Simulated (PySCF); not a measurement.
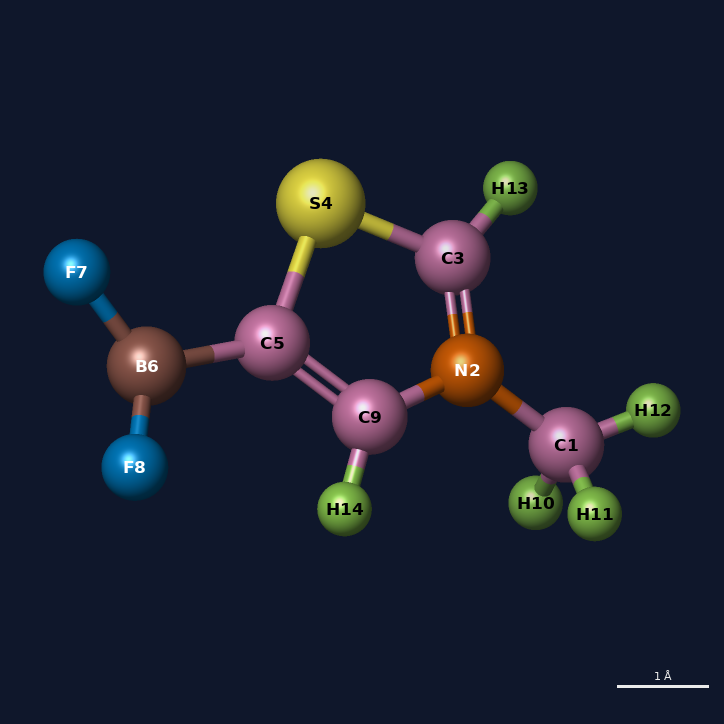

Orthographic view with a scale bar. The species has charge +1 and is a spin singlet. Geometry: a frame of a GFN2-xTB molecular-dynamics simulation, not a minimum.

Write Cartesian coordinates in Å in the frame of the picture: x to the right, y up, z towards the viewer, origin at the mean of the atomic positions.

```xyz
14
C4H5BF2NS
C    1.95  -0.76  -0.76
N    0.86   0.06  -0.30
C    0.70   1.30  -0.71
S   -0.75   1.90  -0.32
C   -1.29   0.37   0.47
B   -2.67   0.11   1.25
F   -3.44   1.15   1.59
F   -2.80  -1.00   1.89
C   -0.21  -0.45   0.34
H    1.62  -1.40  -1.70
H    2.27  -1.52  -0.08
H    2.91  -0.38  -1.01
H    1.34   2.07  -1.22
H   -0.49  -1.46   0.56
```

Run time: the PBE0/pcSseg-1 NMR shielding run behind this (14 atoms in its input) took 74 s (wall time) on one thread (processor not recorded).
